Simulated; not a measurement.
# ZnPb2: one candidate structure, part 2 of 4

Where does ZnPb2 go from the start given, MoSi2 (C11b) type (I4/mmm, No. 139)?

DFT PBE, scalar-relativistic, plane waves, PAW. The steps go on from the part before.

## Step 3: Coarse relaxation

Input file input.yaml:

```yaml
crystal:
  lattice:
    - [-1.9528912375, 1.9528912375, 4.790686317]
    - [1.9528912375, -1.9528912375, 4.790686317]
    - [1.9528912375, 1.9528912375, -4.790686317]
  atoms:
    - { symbol: Zn, position: [0.0, 0.0, 0.0] }
    - { symbol: Pb, position: [0.665, 0.665, 0.0] }
    - { symbol: Pb, position: [0.335, 0.335, 0.0] }
basis:
  ecutwfc: 420
kpoints:
  mp_grid: { grid: [6, 6, 6] }
hamiltonian:
  xc: pbe
scf:
  occupations: { method: gaussian, width: 0.1 }
  lower_state_search: "off"
output:
  forces: true
  stress: true
  eigenvalues: true
relax:
  adjacent_minimum: "off"
  f_tol: 0.04
  max_steps: 70
  cell: { stress_tol: 0.4 }
```

Command:

```bash
$ dft run input.yaml --threads 1 --pin off --max-ram 2560MiB --backend cpu --events-out ev --progress --plain --runs-dir out
```

Standard output:

```text
Warning: RAYON_NUM_THREADS=1 ignored (pool sized by the plan → 1); use --threads N
basis.fft_grid_basis auto: the FFT boxes are laid along the combinations [[1, 0, 1], [0, 1, 1], [0, 0, 1]] of the cell's own vectors, 3.906, 3.906 and 5.530 Å long. The dense box has 27×27×40 points. Along the cell's own vectors, as sized, it would have 40×40×40, 2.19 times as many. Of the 16 symmetry operations that the crystal satisfies within crystal.symmetry.tolerance (time reversal apart; of a slab, those that keep its plane) the dense box along the cell's own vectors carries 16, and the one as laid loses 12 of those. basis.fft_grid_basis: typed keeps the cell's own vectors: state it where this run's energies or levels are differenced outside the engine with another run's, or held beside a run that keeps those vectors.
Engine: dft, x86_64-unknown-linux-gnu
Pseudopotentials: kind: paw
Pseudopotential: Zn, paw, valence charge 12, recommended cutoff 420 eV (normal), Zn.paw
Pseudopotential: Pb, paw, valence charge 14, recommended cutoff 420 eV (normal), Pb.paw
Functional definition: PBE
  parameter kappa = 0.804
  parameter beta = 0.06672455060314922
  exchange = pbe_x(kappa = kappa, mu = beta*pi^2/3)
  correlation = pbe_c(beta = beta)
Crystal: 3 atoms, lattice volume = 73.083 Å³
Basis set: ecut = 420 eV, 1453 PW (Γ), FFT grids on a1+a3, a2+a3, a3, exchange–correlation on 54×54×80 points (8 copies of the dense FFT grid, shifted against one another)
Bands: 24, of which v1, the nominal top of the filled ones, is band 20 counted from 1 (19 counted from 0)
Symmetry: 16 space group operations
Space group: I4/mmm (ITA 139), of the structure as read, at distance tolerance 4.2e-5 Å
k-points: 30 of 216
Non-local potential: Zn, projectors of the file, l = 0: 2, l = 1: 2, l = 2: 3, l = 3: 1
Non-local potential: Pb, projectors of the file, l = 0: 2, l = 1: 2, l = 2: 2, l = 3: 2
PAW form: soft (Blöchl's): semilocal exchange-correlation on the pseudo side does not see the compensation charge
PAW one-centre angular grid: Zn, 590 points (default); XC on 64 Gauss nodes
PAW one-centre angular grid: Pb, 590 points (default); XC on 64 Gauss nodes
Initial density: superposition of atomic densities (neutral atoms: chi_scale 0, normalization atom), corrected by the library's trained network
Initial wavefunctions: pseudopotential atomic-orbital guess
Functional: x = pbe(κ = 0.804, μ = 0.2195149727645171), c = pbe(β = 0.06672455060314922)
SCF iter   1: F=—  HF=-27131.150305 eV  |F-HF|=—  |Δ(HF+E_count)|=         —  Δρ=9.42e-4  dr2=9.19e-4  ethr=1.77e-3  ⟨swp⟩=6.1  Hψ=3393  notcnv=0
preconditioner: auto → none  [insulator: Δε(μ)=0.152 eV  Ē_g=14.288 eV  σ=0.100 eV  W_gap=0.50  n_scr=14 (ndim 8)  ℏωp=27.5 eV  f_vac=0.000  D(μ)=1.84/eV (n_scr^D=10)  ε∞_Penn≈4.7]
SCF iter   2: F=—  HF=-27131.147912 eV  |F-HF|=—  |Δ(HF+E_count)|=   2.39e-3  Δρ=5.97e-4  dr2=1.81e-4  ethr=2.30e-6  ⟨swp⟩=2.0  Hψ=1563  notcnv=0
SCF iter   3: F=—  HF=-27131.147908 eV  |F-HF|=—  |Δ(HF+E_count)|=   4.53e-6  Δρ=2.86e-4  dr2=2.93e-5  ethr=4.53e-7  ⟨swp⟩=2.0  Hψ=1266  notcnv=0
SCF iter   4: F=—  HF=-27131.147944 eV  |F-HF|=—  |Δ(HF+E_count)|=   3.68e-5  Δρ=1.26e-4  dr2=7.62e-6  ethr=7.33e-8  ⟨swp⟩=2.0  Hψ=1311  notcnv=0
SCF iter   5: F=—  HF=-27131.147940 eV  |F-HF|=—  |Δ(HF+E_count)|=   3.95e-6  Δρ=3.40e-5  dr2=7.71e-7  ethr=1.90e-8  ⟨swp⟩=2.4  Hψ=1170  notcnv=0
SCF iter   6: F=—  HF=-27131.147941 eV  |F-HF|=—  |Δ(HF+E_count)|=   7.08e-8  Δρ=2.13e-5  dr2=7.35e-7  ethr=1.93e-9  ⟨swp⟩=2.0  Hψ=1318  notcnv=0
SCF iter   7: F=-27131.147940 eV  HF=-27131.147940 eV  |F-HF|=2.05e-8  |Δ(HF+E_count)|=   2.03e-7  Δρ=6.19e-6  dr2=2.57e-8  ethr=2.50e-10  ⟨swp⟩=4.5  Hψ=3609  notcnv=0
SCF 1 converged in 7 iterations: F = -27131.147940 eV  dr2 = 2.57e-8
relax step   1: F+E_penalty+E_count = -27131.14794028 eV  Δ(F+E_penalty+E_count) = +0.000e0 eV  max|allowed force component| = 3.761e-1 eV/Å  Δτ_max = 0.0000 Å  P = +6.965 GPa  Ω = 73.083 Å³  (7 SCF iters, dr2 threshold 1.00e-7 eV, accepted)
Crystal: 3 atoms, lattice volume = 82.829 Å³
Basis set: ecut = 420 eV, 1653 PW (Γ), FFT grids on a1+a3, a2+a3, a3, exchange–correlation on 54×54×80 points (8 copies of the dense FFT grid, shifted against one another)
Initial density: handed on by an earlier stage of this run
Initial wavefunctions: those handed on with the density
iter 1 solved again at ethr=3.29e-5 eV; its pass at ethr=3.10e-3 eV (dr2=1.31e-2 eV) is discarded
SCF iter   1: F=—  HF=-27131.348495 eV  |F-HF|=—  |Δ(HF+E_count)|=         —  Δρ=3.16e-3  dr2=1.44e-2  ethr=3.29e-5  ⟨swp⟩=1.9  Hψ=4867  notcnv=0
preconditioner: auto → none  [insulator: Δε(μ)=0.123 eV  Ē_g=13.881 eV  σ=0.100 eV  W_gap=0.58  n_scr=14 (ndim 8)  ℏωp=25.8 eV  f_vac=0.000  D(μ)=1.23/eV (n_scr^D=2)  ε∞_Penn≈4.5]
SCF iter   2: F=—  HF=-27131.345915 eV  |F-HF|=—  |Δ(HF+E_count)|=   2.58e-3  Δρ=1.84e-3  dr2=3.85e-3  ethr=3.29e-5  ⟨swp⟩=2.0  Hψ=1359  notcnv=0
SCF iter   3: F=—  HF=-27131.345185 eV  |F-HF|=—  |Δ(HF+E_count)|=   7.31e-4  Δρ=9.37e-4  dr2=4.12e-4  ethr=9.63e-6  ⟨swp⟩=2.5  Hψ=1349  notcnv=0
SCF iter   4: F=—  HF=-27131.345327 eV  |F-HF|=—  |Δ(HF+E_count)|=   1.43e-4  Δρ=5.46e-4  dr2=1.46e-4  ethr=1.03e-6  ⟨swp⟩=2.0  Hψ=1013  notcnv=0
SCF iter   5: F=—  HF=-27131.345290 eV  |F-HF|=—  |Δ(HF+E_count)|=   3.74e-5  Δρ=4.60e-5  dr2=1.51e-6  ethr=3.65e-7  ⟨swp⟩=2.1  Hψ=1068  notcnv=0
SCF iter   6: F=-27131.345290 eV  HF=-27131.345290 eV  |F-HF|=2.98e-9  |Δ(HF+E_count)|=   1.16e-7  Δρ=2.27e-5  dr2=2.78e-7  ethr=7.50e-10  ⟨swp⟩=7.1  Hψ=3988  notcnv=0
SCF 2 converged in 6 iterations: F = -27131.345290 eV  dr2 = 2.78e-7
relax step   2: F+E_penalty+E_count = -27131.34529016 eV  Δ(F+E_penalty+E_count) = -1.973e-1 eV  max|allowed force component| = 2.362e-1 eV/Å  Δτ_max = 0.0654 Å  P = +0.040 GPa  Ω = 82.829 Å³  energy of the carried Pulay correction = -2.070e-3 eV  (6 SCF iters, dr2 threshold 3.00e-7 eV, accepted)
Crystal: 3 atoms, lattice volume = 82.988 Å³
Basis set: ecut = 420 eV, 1637 PW (Γ), FFT grids on a1+a3, a2+a3, a3, exchange–correlation on 54×54×80 points (8 copies of the dense FFT grid, shifted against one another)
iter 1 solved again at ethr=2.07e-6 eV; its pass at ethr=3.10e-3 eV (dr2=8.26e-4 eV) is discarded
SCF iter   1: F=—  HF=-27131.366946 eV  |F-HF|=—  |Δ(HF+E_count)|=         —  Δρ=6.55e-4  dr2=8.19e-4  ethr=2.07e-6  ⟨swp⟩=2.1  Hψ=4587  notcnv=0
preconditioner: auto → Kerker (q_TF=auto, 2.416 Å⁻¹)  [metal: Δε(μ)=0.033 eV  Ē_g=13.846 eV  σ=0.100 eV  W_gap=0.18  n_scr=14 (ndim 8)  ℏωp=25.8 eV  f_vac=0.000  D(μ)=1.60/eV (n_scr^D=10)]
SCF iter   2: F=—  HF=-27131.366851 eV  |F-HF|=—  |Δ(HF+E_count)|=   9.47e-5  Δρ=4.11e-4  dr2=3.76e-4  ethr=2.05e-6  ⟨swp⟩=1.0  Hψ=720  notcnv=0
SCF iter   3: F=—  HF=-27131.366824 eV  |F-HF|=—  |Δ(HF+E_count)|=   2.70e-5  Δρ=3.31e-4  dr2=6.53e-5  ethr=9.39e-7  ⟨swp⟩=3.0  Hψ=1336  notcnv=0
SCF iter   4: F=—  HF=-27131.366793 eV  |F-HF|=—  |Δ(HF+E_count)|=   3.14e-5  Δρ=1.02e-4  dr2=8.98e-6  ethr=1.63e-7  ⟨swp⟩=2.0  Hψ=974  notcnv=0
SCF iter   5: F=—  HF=-27131.366792 eV  |F-HF|=—  |Δ(HF+E_count)|=   8.21e-7  Δρ=3.14e-5  dr2=2.33e-6  ethr=2.24e-8  ⟨swp⟩=2.0  Hψ=1232  notcnv=0
SCF iter   6: F=-27131.366792 eV  HF=-27131.366792 eV  |F-HF|=1.28e-8  |Δ(HF+E_count)|=   4.39e-7  Δρ=1.39e-5  dr2=1.67e-7  ethr=7.50e-10  ⟨swp⟩=4.5  Hψ=3959  notcnv=0
SCF 3 converged in 6 iterations: F = -27131.366792 eV  dr2 = 1.67e-7
relax step   3: F+E_penalty+E_count = -27131.36679167 eV  Δ(F+E_penalty+E_count) = -2.150e-2 eV  max|allowed force component| = 1.349e-2 eV/Å  Δτ_max = 0.0182 Å  P = -0.074 GPa  Ω = 82.988 Å³  energy of the carried Pulay correction = -2.102e-3 eV  (6 SCF iters, dr2 threshold 3.00e-7 eV, accepted)
[... from here on, the SCF cycles and remarks between the steps are left out ...]
relax step   4: F+E_penalty+E_count = -27131.42436763 eV  Δ(F+E_penalty+E_count) = -5.758e-2 eV  max|allowed force component| = 3.146e-1 eV/Å  Δτ_max = 0.0090 Å  P = -0.451 GPa  Ω = 83.020 Å³  energy of the carried Pulay correction = -2.108e-3 eV  (6 SCF iters, dr2 threshold 3.00e-7 eV, accepted)
relax step   5: F+E_penalty+E_count = -27131.46714598 eV  Δ(F+E_penalty+E_count) = -4.278e-2 eV  max|allowed force component| = 3.808e-1 eV/Å  Δτ_max = 0.0219 Å  P = -0.369 GPa  Ω = 81.962 Å³  energy of the carried Pulay correction = -1.897e-3 eV  (6 SCF iters, dr2 threshold 3.00e-7 eV, accepted)
relax step   6: F+E_penalty+E_count = -27131.49893786 eV  Δ(F+E_penalty+E_count) = -3.179e-2 eV  max|allowed force component| = 7.071e-2 eV/Å  Δτ_max = 0.0581 Å  P = +0.042 GPa  Ω = 80.567 Å³  energy of the carried Pulay correction = -1.613e-3 eV  (6 SCF iters, dr2 threshold 3.00e-7 eV, accepted)
relax step   7: F+E_penalty+E_count = -27131.49988049 eV  Δ(F+E_penalty+E_count) = -9.426e-4 eV  max|allowed force component| = 1.675e-3 eV/Å  Δτ_max = 0.0086 Å  P = +0.042 GPa  Ω = 80.637 Å³  energy of the carried Pulay correction = -1.628e-3 eV  (5 SCF iters, dr2 threshold 3.00e-7 eV, accepted)
relax step   8: F+E_penalty+E_count = -27131.51181132 eV  Δ(F+E_penalty+E_count) = -1.193e-2 eV  max|allowed force component| = 2.090e-3 eV/Å  Δτ_max = 0.0000 Å  P = +0.308 GPa  Ω = 80.637 Å³  stress off target by 7.36e-1 GPa  SCF on the basis re-selected at this cell (its energy is not comparable with the rows above)  (7 SCF iters)
relax step   9: F+E_penalty+E_count = -27131.51484816 eV  Δ(F+E_penalty+E_count) = -3.037e-3 eV  max|allowed force component| = 3.194e-3 eV/Å  Δτ_max = 0.0058 Å  P = +0.131 GPa  Ω = 80.810 Å³  energy of the carried Pulay correction = -3.715e-5 eV  (5 SCF iters, dr2 threshold 3.00e-7 eV, accepted)
relax step  10: F+E_penalty+E_count = -27131.51743902 eV  Δ(F+E_penalty+E_count) = -2.591e-3 eV  max|allowed force component| = 4.511e-3 eV/Å  Δτ_max = 0.0085 Å  P = +0.063 GPa  Ω = 80.805 Å³  energy of the carried Pulay correction = -3.863e-5 eV  (7 SCF iters, accepted)
relax step  11: F+E_penalty+E_count = -27131.53166046 eV  Δ(F+E_penalty+E_count) = -1.422e-2 eV  max|allowed force component| = 1.520e-3 eV/Å  Δτ_max = 0.0090 Å  P = +0.141 GPa  Ω = 80.572 Å³  energy of the carried Pulay correction = +6.178e-6 eV  (8 SCF iters, accepted)
relax step  12: F+E_penalty+E_count = -27131.57705869 eV  Δ(F+E_penalty+E_count) = -4.540e-2 eV  max|allowed force component| = 2.365e-2 eV/Å  Δτ_max = 0.0206 Å  P = +0.587 GPa  Ω = 79.592 Å³  energy of the carried Pulay correction = +1.995e-4 eV  (7 SCF iters, dr2 threshold 3.00e-7 eV, accepted)
relax step  13: F+E_penalty+E_count = -27131.59373449 eV  Δ(F+E_penalty+E_count) = -1.668e-2 eV  max|allowed force component| = 5.494e-4 eV/Å  Δτ_max = 0.0083 Å  P = +0.194 GPa  Ω = 80.406 Å³  energy of the carried Pulay correction = +2.891e-5 eV  (6 SCF iters, dr2 threshold 3.00e-7 eV, accepted)
relax step  14: F+E_penalty+E_count = -27131.60450354 eV  Δ(F+E_penalty+E_count) = -1.077e-2 eV  max|allowed force component| = 4.429e-2 eV/Å  Δτ_max = 0.0154 Å  P = +0.392 GPa  Ω = 80.280 Å³  energy of the carried Pulay correction = +4.854e-5 eV  (6 SCF iters, dr2 threshold 3.00e-7 eV, accepted)
relax step  15: F+E_penalty+E_count = -27131.60574769 eV  Δ(F+E_penalty+E_count) = -1.244e-3 eV  max|allowed force component| = 1.030e-2 eV/Å  Δτ_max = 0.0095 Å  P = -0.128 GPa  Ω = 81.093 Å³  energy of the carried Pulay correction = -1.170e-4 eV  (5 SCF iters, dr2 threshold 3.00e-7 eV, accepted)
Basis set: ecut = 420 eV, 1605 PW (Γ), FFT grids on a1+a3, a2+a3, a3, exchange–correlation on 48×48×96 points (8 copies of the dense FFT grid, shifted against one another)
iter 1 solved again at ethr=3.29e-7 eV; its pass at ethr=3.10e-3 eV (dr2=1.31e-4 eV) is discarded
SCF iter   1: F=—  HF=-27131.606407 eV  |F-HF|=—  |Δ(HF+E_count)|=         —  Δρ=1.01e-3  dr2=2.95e-5  ethr=3.29e-7  ⟨swp⟩=3.1  Hψ=5333  notcnv=0
preconditioner: auto → Resta (q_TF=auto, 2.425 Å⁻¹)  ε∞=4.4  [insulator: Δε(μ)=0.313 eV  Ē_g=14.046 eV  σ=0.100 eV  W_gap=0.85  n_scr=20 (ndim 8)  ℏωp=26.1 eV  f_vac=0.000  D(μ)=0.24/eV (n_scr^D=0)  ε∞_Penn≈4.4]
SCF iter   2: F=—  HF=-27131.609848 eV  |F-HF|=—  |Δ(HF+E_count)|=   3.44e-3  Δρ=5.44e-4  dr2=2.33e-5  ethr=7.38e-8  ⟨swp⟩=2.0  Hψ=1016  notcnv=0
SCF iter   3: F=—  HF=-27131.610757 eV  |F-HF|=—  |Δ(HF+E_count)|=   9.09e-4  Δρ=2.37e-4  dr2=1.66e-6  ethr=5.83e-8  ⟨swp⟩=2.0  Hψ=967  notcnv=0
SCF iter   4: F=—  HF=-27131.611005 eV  |F-HF|=—  |Δ(HF+E_count)|=   2.48e-4  Δρ=9.94e-6  dr2=5.85e-8  ethr=4.15e-9  ⟨swp⟩=2.0  Hψ=1016  notcnv=0
SCF iter   5: F=—  HF=-27131.611005 eV  |F-HF|=—  |Δ(HF+E_count)|=   8.98e-8  Δρ=4.35e-6  dr2=9.96e-9  ethr=1.46e-10  ⟨swp⟩=2.1  Hψ=1053  notcnv=0
SCF iter   6: F=-27131.611005 eV  HF=-27131.611005 eV  |F-HF|=8.17e-9  |Δ(HF+E_count)|=   1.75e-8  Δρ=1.87e-6  dr2=1.71e-9  ethr=4.80e-12  ⟨swp⟩=5.5  Hψ=2991  notcnv=0
SCF 16 converged in 6 iterations: F = -27131.611005 eV  dr2 = 1.71e-9
relax step  16: F+E_penalty+E_count = -27131.61100478 eV  Δ(F+E_penalty+E_count) = -5.257e-3 eV  max|allowed force component| = 9.992e-3 eV/Å  Δτ_max = 0.0000 Å  P = +0.003 GPa  Ω = 81.093 Å³  stress off target by 2.97e-1 GPa  SCF on the basis re-selected at this cell (its energy is not comparable with the rows above)  (6 SCF iters)
basis re-selected at this cell: Δ(F+E_penalty+E_count) = -5.257e-3 eV, ΔP = +0.131 GPa vs the last step (what re-selecting the basis moved, of the pressure what is left beyond the Pulay correction that the steps carried, after the strain that the cell walked since its last selection, with what the two solves' SCF thresholds leave and, on support functions, any second-order correction that the steps lacked; it is no measure of the basis error at this ecutwfc). The dense FFT grid was sized anew with the basis: this SCF ran on 24×24×48 points, the steps before it on 27×27×45, so part of this shift can come from that change (see relax.cell in the input reference). This SCF's stress stands 2.97e-1 GPa from its target on what of the cell is left free (relax.cell.stress_tol is 4.00e-1 GPa) and its largest allowed force component is 9.99e-3 eV/Å (relax.f_tol is 4.00e-2 eV/Å): within both
SCF converged after 6 iterations
Free energy (F): -27131.611005 eV
Harris-Foulkes:  -27131.611005 eV  (|F-HF|=8.17e-9)
Internal energy: -27131.609780 eV  (E = F + TS)
E sigma→0 (E₀):  -27131.610392 eV
Entropy (-TS):   -0.001225 eV (-0.408 meV/atom)
Fermi energy:    9.905877 eV
--- Per-component energies (eV) ---
  E_band       = -57.298188
  E_kinetic    = 707.189194
  E_local      = -3842.886527  (includes V_loc(G=0)·N_el)
  E_nonlocal   = 1310.845705
  E_hartree    = 1573.156729
  E_xc         = -578.008040
  E_vxc        = -315.807396  (∫ρ·V_xc dr)
  E_paw        = -22636.890298  (= ΣΔE_a)
  E_vpaw       = -1062.952331  (= ΣTr[D̂ρ^β])
  E_aug_tail   = -0.000231  (compensation charges beyond the density's cutoff)
  E_ewald      = -3665.016311
  E_smearing   = -0.001225  (= −TS)
  E_closure    = 0.000000  (closes the sum)
  Σ components = -27131.611005   (vs F -27131.611005, Δ=0.00e0)
--- Forces (eV/Å), atoms counted from 1 ---
  atom   1  Zn     0.00000000     0.00000000    -0.00000000
  atom   2  Pb    -0.00000000    -0.00000000    -0.00999183
  atom   3  Pb     0.00000000     0.00000000     0.00999183
  max |Σ_I F_I| component: 1.73e-18 eV/Å
--- Stress (GPa, compression-positive) ---
       -0.143461      -0.000000      -0.000000
       -0.000000      -0.143461       0.000000
       -0.000000       0.000000       0.296618
  P = ⅓ Tr σ = 0.0032 GPa (0.032 kbar)
--- Band table (eV; the first three rows and the last of 30) ---
  k-point 0: bands = ["-7.1362", "-7.0980", "-7.0069", "-7.0019", "-6.9331", "-6.9331", "-6.8676", "-6.8601", "-6.8601", "-6.8358", "-1.1411", "1.2954", "2.8102", "2.8281", "2.9427", "2.9427", "2.9926", "4.8494", "12.6328", "13.0823", "13.1671", "13.1671", "13.3731", "13.3731"]
  k-point 1: bands = ["-7.0474", "-7.0181", "-6.9831", "-6.9672", "-6.9571", "-6.9324", "-6.9207", "-6.8833", "-6.8726", "-6.8710", "-0.4778", "1.6721", "2.8651", "2.8841", "2.9182", "2.9577", "3.0978", "5.5545", "9.8324", "10.1497", "11.0900", "11.2461", "14.8882", "16.3333"]
  k-point 2: bands = ["-7.0314", "-7.0113", "-6.9949", "-6.9946", "-6.9095", "-6.9049", "-6.8984", "-6.8564", "-6.8515", "-6.8369", "1.2984", "2.4353", "2.8583", "2.9143", "2.9970", "2.9983", "3.4881", "7.1313", "8.4922", "8.8806", "9.0071", "9.0283", "11.6768", "14.1910"]
  k-point 29: bands = ["-7.1409", "-7.0933", "-7.0584", "-6.9514", "-6.9514", "-6.9470", "-6.8652", "-6.8413", "-6.8413", "-6.8383", "-0.4598", "-0.1007", "2.8102", "2.8764", "2.9447", "2.9447", "2.9926", "7.5525", "8.5942", "12.1900", "12.1900", "15.0591", "15.3123", "15.3123"]
--- Relaxed structure (14 steps of the walk, 14 accepted, 2 SCFs on fresh bases) ---
  F+E_penalty+E_count = -27131.61100478 eV   max|allowed force component| = 9.992e-3 eV/Å   (the final SCF, on the basis selected at the relaxed cell)
  cell:  # Å, volume = 81.0925 Å³
    - [-1.7624176092863868, 1.7624176092863868, 6.526844363194657]
    - [1.7624176092863868, -1.7624176092863868, 6.526844363194657]
    - [1.7624176092863868, 1.7624176092863868, -6.526844363194657]
  atoms:
    - { symbol: Zn, position: [-7.543819408074908e-19, -7.543819408074943e-19, -4.25013730358862e-33] }
    - { symbol: Pb, position: [0.6456914491948037, 0.6456914491948037, 1.7866588304337475e-33] }
    - { symbol: Pb, position: [0.3543085508051969, 0.3543085508051969, 1.7317503523473766e-33] }
```

Wall time 83 s (1 thread of AMD EPYC 7R43 (Zen 3), shared host); peak memory 0.41 GiB.

Step by step:

| step | E - E(step 1) (eV/cell) | largest force component (eV/Å) | pressure (GPa) | volume (Å³) |
| --- | --- | --- | --- | --- |
| 1 | 0.0000 | 0.3761 | 6.97 | 73.08 |
| 2 | -0.1974 | 0.2362 | 0.04 | 82.83 |
| 3 | -0.2189 | 0.0135 | -0.07 | 82.99 |
| 4 | -0.2764 | 0.3146 | -0.45 | 83.02 |
| 5 | -0.3192 | 0.3808 | -0.37 | 81.96 |
| 6 | -0.3510 | 0.0707 | 0.04 | 80.57 |
| 7 | -0.3519 | 0.0017 | 0.04 | 80.64 |
| 8 | -0.3639 | 0.0021 | 0.31 | 80.64 |
| 9 | -0.3669 | 0.0032 | 0.13 | 80.81 |
| 10 | -0.3695 | 0.0045 | 0.06 | 80.81 |
| 11 | -0.3837 | 0.0015 | 0.14 | 80.57 |
| 12 | -0.4291 | 0.0236 | 0.59 | 79.59 |
| 13 | -0.4458 | 0.0005 | 0.19 | 80.41 |
| 14 | -0.4566 | 0.0443 | 0.39 | 80.28 |
| 15 | -0.4578 | 0.0103 | -0.13 | 81.09 |
| 16 | -0.4631 | 0.0100 | 0.00 | 81.09 |

Step 1 is the start. Steps 8, 16 each repeat the geometry before them on a plane-wave basis chosen anew, so the energy can jump there without any move.

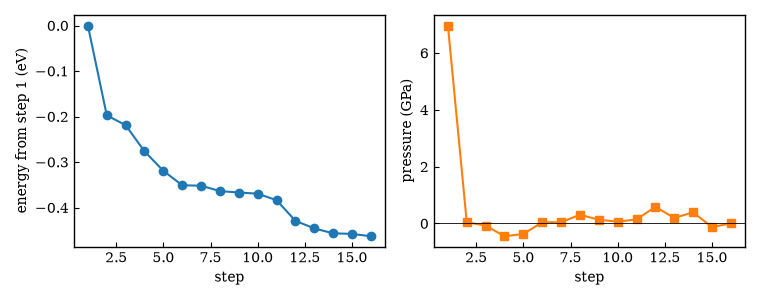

Energy and pressure along the relaxation.

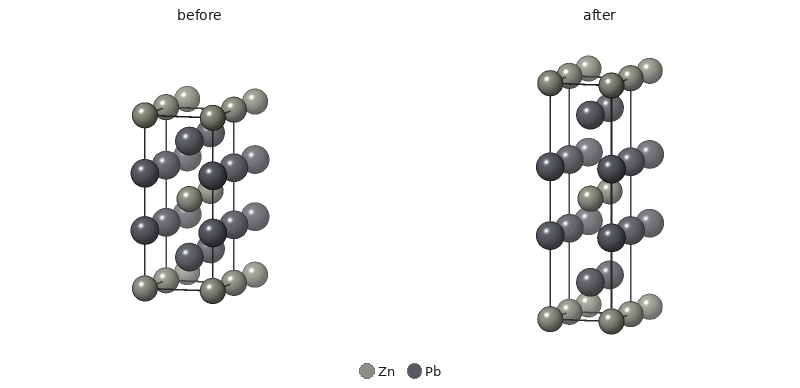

Before and after, at one scale.

Lengths and angles in the start's conventional setting:

|  | before | after | change |
| --- | --- | --- | --- |
| a (Å) | 3.906 | 3.525 | -9.8 % |
| b (Å) | 3.906 | 3.525 | -9.8 % |
| c (Å) | 9.581 | 13.054 | +36.2 % |
| volume (Å³/atom) | 24.36 | 27.03 | +11.0 % |
| shortest distance (Å) | 3.162 | 3.135 | -0.8 % |
| space group (0.01 Å) | I4/mmm | I4/mmm | same |

Forces and stress were held to the start's 16 operations: a distortion of lower symmetry was not tested.

(Part 2 of 4 ends here.)
